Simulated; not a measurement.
**ClH$_{3}$Sn: density, localisation and related maps**

| atom | x (Å) | y (Å) | z (Å) |
| --- | --- | --- | --- |
| Sn | -0.1259 | -0.0759 | 0.1103 |
| Cl | 1.5032 | 0.9060 | -1.3163 |
| H | -0.8077 | -1.3921 | -0.7682 |
| H | -1.2821 | 1.1559 | 0.4504 |
| H | 0.7126 | -0.5939 | 1.5238 |

Core potentials replace the inner electrons of Sn.

All numbers below come from RKS PBE-D4/def2-SVP.

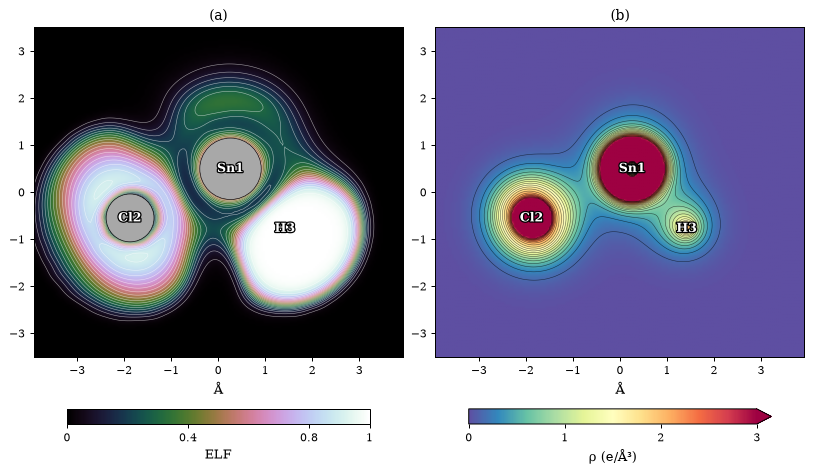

Figure 1. (a) electron localisation function; (b) electron density on the plane of atoms Cl2, Sn1 and H3. Grey discs cover the atomic cores in the ELF map.

> Read the bonding off the picture.

- The section cuts through Sn, Cl and H sites.
- Sn–Cl (2.38 Å): the density is about 0.51 e/Å³ at the midpoint; the ELF peaks at about 0.80 in the valence shell of Cl, 0.8 Å from its nucleus, and drops to about 0.15 between the two atoms.
- Sn–H (1.72 Å): ρ at the midpoint is about 1.1 e/Å³; the ELF climbs to about 1 towards the hydrogen.
- The ELF also peaks beside Cl2, away from the bonds: lone-pair regions.

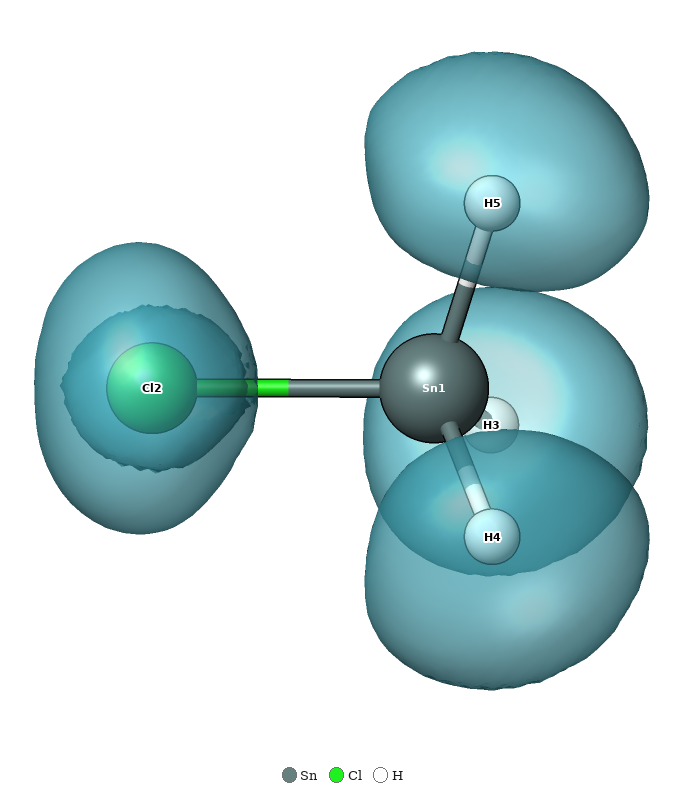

Figure 2. Isosurface of the ELF at 0.8 (cyan), seen from one side. Only the valence region is drawn (cores and ρ < 0.01 e/Å³ removed).

> What do the ELF domains correspond to?

The ELF exceeds this value in three regions around hydrogen nuclei and one region wrapped around Cl (its valence shell).

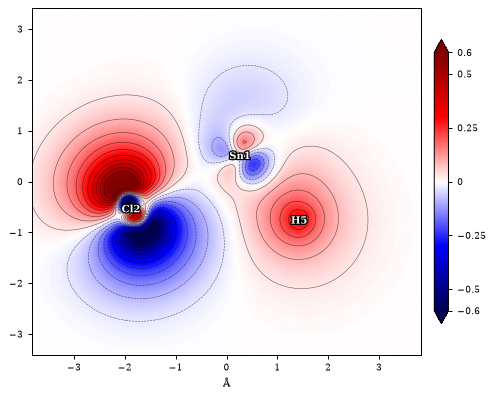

Figure 3. The HOMO on the plane of atoms Cl2, Sn1 and H5 (values in Å⁻³ᐟ²; the overall sign is arbitrary).

> Describe this orbital and give its energy.

Its weight (Hirshfeld) is mainly on Cl2 (about 80 %) and Sn1 (about 10 %); largely a lone pair of Cl2. It is one of a degenerate set, so its orientation is arbitrary. Its energy is −6.98 eV.

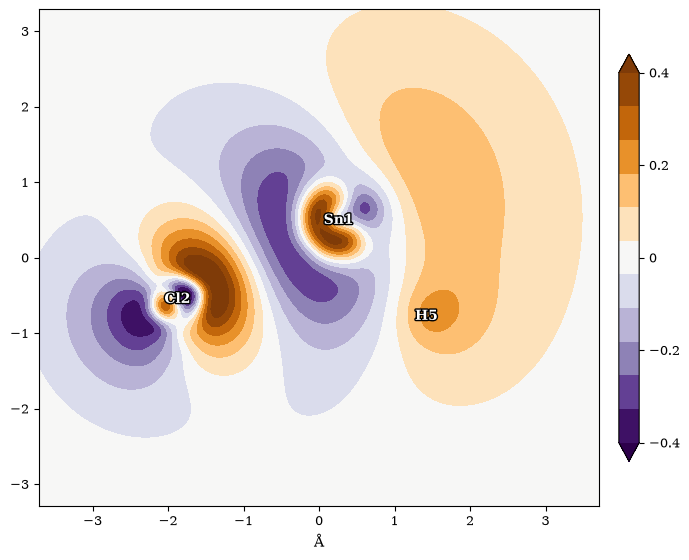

Figure 4. One frontier orbital on the plane of atoms Cl2, Sn1 and H5 (values in Å⁻³ᐟ²; the overall sign is arbitrary).

> Which orbital is it: HOMO or LUMO?

The LUMO, at −1.70 eV. It lies mainly on Sn1 (about 55 %) and Cl2 (about 30 %).

The PBE-D4/def2-SVP relaxation behind this (5 atoms in its input) needed 6.1 s (wall time) on one thread (processor not recorded). The command was `dft run input.yaml --threads 1 --pin off --max-ram 2048MiB --backend cpu --events-out ev --progress --plain --runs-dir out`. The program was a development build.
